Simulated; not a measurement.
## Phonon calculation of Ga$_{4}$As$_{3}$P

- system: Ga$_{4}$As$_{3}$P (P-4m2, 8 atoms in the cell)
- method: DFT PBE, scalar-relativistic, plane waves, PAW

The structure was made by a generator, so it may or may not be a known phase.

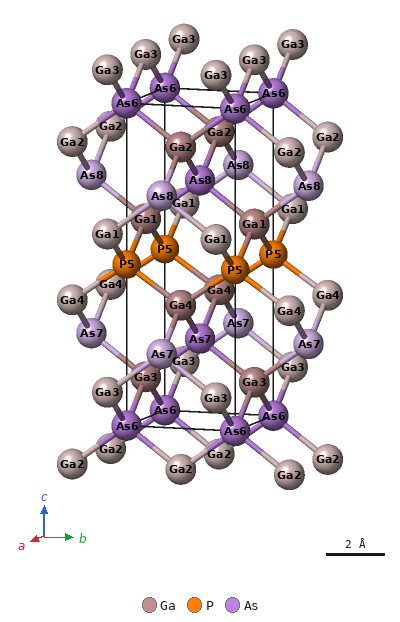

**Figure 1.** The structure as given in the input (ball-and-stick view of the cell of the calculation, seen slightly off an axis; neighbours outside the cell are drawn fainter; atoms are numbered from 1 in the order of the input). Near neighbours in the crystal (not all of them lie inside the picture): Ga has 2 As at 2.48 Å and 2 P at 2.42 Å; Ga has 4 As at 2.48 Å; P has 4 Ga at 2.42 Å; As has 4 Ga at 2.48 Å.

### Input file
```yaml
crystal:
  lattice:
    - [4.0188733388, 0.0, 0.0]
    - [0.0, 4.0188733388, 0.0]
    - [0.0, 0.0, 11.3713468086]
  atoms:
    - { symbol: Ga, position: [0.5, 0.0, 0.6181456499] }
    - { symbol: Ga, position: [0.0, 0.5, 0.8725962315] }
    - { symbol: Ga, position: [0.5, 0.0, 0.1274037685] }
    - { symbol: Ga, position: [0.0, 0.5, 0.3818543501] }
    - { symbol: P, position: [0.0, 0.0, 0.5] }
    - { symbol: As, position: [0.0, 0.0, 0.0] }
    - { symbol: As, position: [0.5, 0.5, 0.2545708365] }
    - { symbol: As, position: [0.5, 0.5, 0.7454291635] }
basis:
  ecutwfc: 420
kpoints:
  mp_grid: { grid: [10, 10, 4] }
hamiltonian:
  xc: pbe
scf:
  occupations: { method: fixed }
output:
  eigenvalues: true
phonons:
  method: dfpt
  dielectric: true
  rigid_motions: translations
  eigenvectors: true
  qmesh: [2, 2, 1]
  temperatures: { t_max: 1000, t_step: 100 }
  qpath:
    path:
      - [[0.0, 0.0, 0.0], [0.0, 0.5, 0.0], [0.5, 0.5, 0.0], [0.0, 0.0, 0.0], [0.0, 0.0, 0.5], [0.0, 0.5, 0.5], [0.5, 0.5, 0.5], [0.0, 0.0, 0.5]]
      - [[0.0, 0.5, 0.0], [0.0, 0.5, 0.5]]
      - [[0.5, 0.5, 0.0], [0.5, 0.5, 0.5]]
    npoints: 8
```

Hardware: 1 thread of AMD EPYC (Zen 5), 64 GiB of memory available, shared host.

Launched with:
```bash
dft run input.yaml --threads 1 --pin off --max-ram 2560MiB --backend cpu --events-out ev --progress --plain --runs-dir out
```

### The program's output
```
Warning: phonons: the dynamical matrix that this run interpolates holds no multipole term above the dipole-dipole one, and a site of this crystal is no centre of inversion, so its interpolated transverse optical and acoustic branches and sound speeds can stay off near Gamma, and the density of states and the thermodynamics with them. What a run solves at a wave vector of phonons.qpoints, Gamma apart, where the deck admits one, is free of this, and under fd what a larger phonons.supercell samples
Engine: dft, x86_64-unknown-linux-gnu
Pseudopotentials: kind: paw
Pseudopotential: Ga, paw, valence charge 13, recommended cutoff 420 eV (normal), Ga.paw
Pseudopotential: P, paw, valence charge 5, recommended cutoff 420 eV (normal), P.paw
Pseudopotential: As, paw, valence charge 15, recommended cutoff 420 eV (normal), As.paw
Functional definition: PBE
  parameter kappa = 0.804
  parameter beta = 0.06672455060314922
  exchange = pbe_x(kappa = kappa, mu = beta*pi^2/3)
  correlation = pbe_c(beta = beta)
Error: memory limit exceeded: the `dfpt response` phase of `zone-centre response` needs 4.13 GiB against the run's memory maximum of 2.50 GiB; largest carriers: field vectors 1.67 GiB, scf state 0.68 GiB, retained responses 0.57 GiB, fixed right-hand sides 0.56 GiB, unmodelled-tail allowance 0.28 GiB; wavefunction blocks cannot be spilled: a `phonons` calculation is not among those that spill (`scf`, `evaluate`, and `md` and `relax` at a fixed cell)
with nothing else changed it takes a maximum of at least 4.13 GiB, with nothing to spare, and 4.54 GiB leaves up to a tenth: --max-ram 4.54GiB where that set the maximum, else more of the term that did, and with no share typed, where 4.54 GiB is over 0.88 of the host's memory or its container's limit, a share of 0.88 or more that holds the maximum too (--max-ram-frac F), where one does; The budget is ten elevenths of this run's memory maximum, which was set by `override`, `--max-ram`. Only more of that lifts it, as far as the next of its terms, where there is one: `probe`, the memory found free on the host or within its container's limit (plus what this process already holds); `hard-limit-fraction`, `--max-ram-frac`'s share of the host's memory or its container's limit, at most the whole. Or run on fewer --threads (every phase holds memory for each worker), or reduce the deck (k-points, bands, cutoff, basis.xc_grid; a resume cannot: its deck is fixed); --dry-run prints the memory plan (there is none under scf.eigensolver.kind: dense, nor of a phonons: deck that is refused for the q-mesh of its integrals; under relax.cell it leaves out what runs after the relaxation; the manual's page Python interface lists what else it leaves out, under The engine at run.memory_plan())
```

### What the run reported

| quantity | value |
| --- | --- |
| outcome | refused by the program |
| space group (tolerance 0.01 Å) | P-4m2 (115) |

The program refused the input: “memory limit exceeded: the `dfpt response` phase of `zone-centre response` needs 4.13 GiB against the run's memory maximum of 2.50 GiB; largest carriers: field vectors 1.67 GiB, scf state 0.68 GiB, retained responses 0.57 GiB, fixed right-hand sides 0.56 GiB, unmodelled-tail allowance 0.28 GiB …”

Timing: the PBE phonon run behind this lasted 2.3 s of wall time on one thread of AMD EPYC 9R45 (Zen 5). The machine was shared, so the time is rough. The program was a development build.
